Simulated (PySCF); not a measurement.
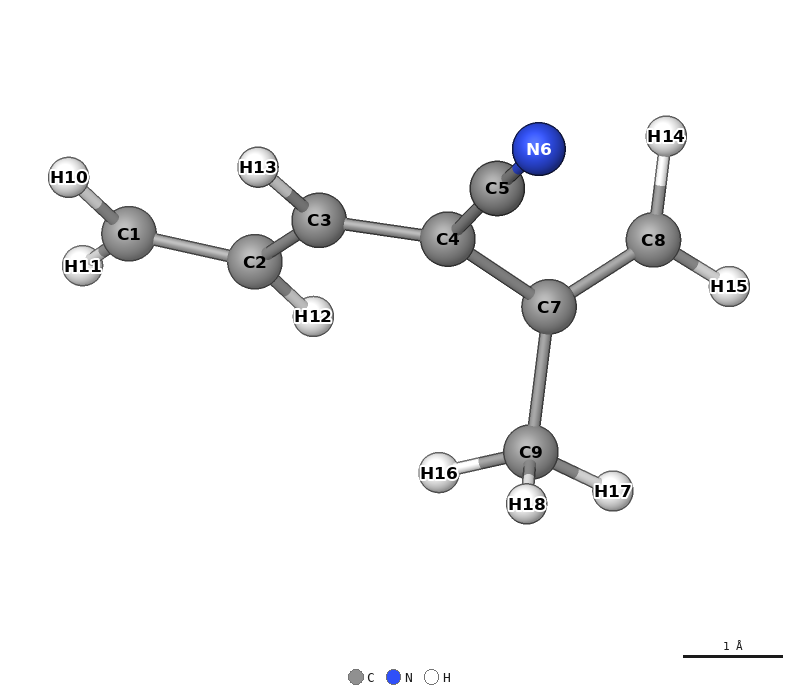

Geometry: an image of a reaction path computed with GFN2-xTB, not a minimum.

Question: What is the geometry at C4?

Answer: C4 has 3 neighbours (C3 at 1.35, C5 at 1.41, C7 at 1.48 Å); the arrangement is trigonal planar.

Question: What is the geometry at C2?

Answer: C2 has 3 neighbours (C1 at 1.33, C3 at 1.44, H12 at 1.08 Å); the arrangement is trigonal planar.

Question: Describe the coordination of atom 5.

Answer: C5 has 2 neighbours (C4 at 1.41, N6 at 1.15 Å); the arrangement is linear.

Question: What is the geometry at C9?

Answer: C9 has 4 neighbours (C7 at 1.50, H16 at 1.09, H17 at 1.09, H18 at 1.09 Å); the arrangement is tetrahedral.

Question: What is the dihedral angle C5–C4–C7–C8?

Answer: 61° in size, that is gauche.

Timing: the PBE0/pcSseg-1 NMR shielding run behind this (18 atoms in its input) took 38 s of wall time on one thread of Intel Xeon Platinum 8375C, with a peak memory of 0.96 GiB. The host was shared with other jobs.
